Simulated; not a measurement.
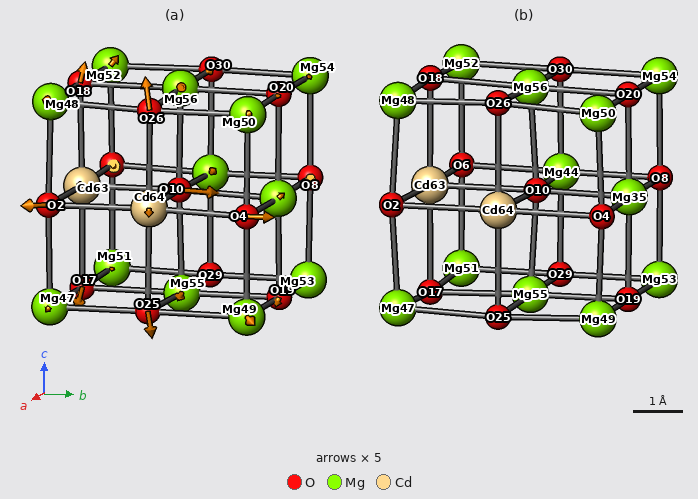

The structure of crystalline O32Mg30Cd2 (a generated structure, set up in P1) before (left) and after (right) a relaxation, at one scale. The orange arrows give the displacements (the part carried along by the change of the cell is left out), 5 times their true length.

The picture is a ball-and-stick view of the atoms within 4.2 Å of the atom that moves most (axes of the cell of the calculation (origin shifted)), seen slightly off an axis.

All numbers below come from DFT, PBEsol, PAW, plane waves. (plane-wave cutoff 420 eV; k-point mesh 1 × 1 × 1; mesh shifted by (0.25, 0.25, 0.25); no spin polarisation; cell relaxed at fixed shape; force threshold 0.03 eV/Å; at most 80 steps)

Q: What changed between the two?

A: The largest move relative to the cell is that of O10, 0.18 Å roughly along [−2 3 −1]. Largest moves by element: O 0.18 Å, Mg 0.08 Å, Cd 0.04 Å. The volume changes by +0.8 %, with a = b = c 8.486 → 8.509 Å (+0.3 %). Among the contacts that change: O26–Cd64 2.057 → 2.236 Å, O10–Cd63 2.081 → 2.258 Å, O10–Cd64 2.116 → 2.258 Å, O2–Cd63 2.135 → 2.258 Å. Bond angles that change, for instance: Mg35–O10–Mg44 89.5° → 95.8°, Cd63–O10–Cd64 90.1° → 84.1°, Mg35–O10–Mg55 86.9° → 92.6°. The space group (tolerance 0.01 Å) goes from P1 (No. 1) to Cmmm (No. 65). Over 4 geometry steps the energy falls by 31.2 meV per atom. Largest force component: 3.2 eV/Å at the start, 0.027 eV/Å at the end. The pressure goes from 2.82 to 0.03 GPa. Cost: 40 s on 7 threads of Arm Neoverse-V2, peak memory 1.6 GiB.
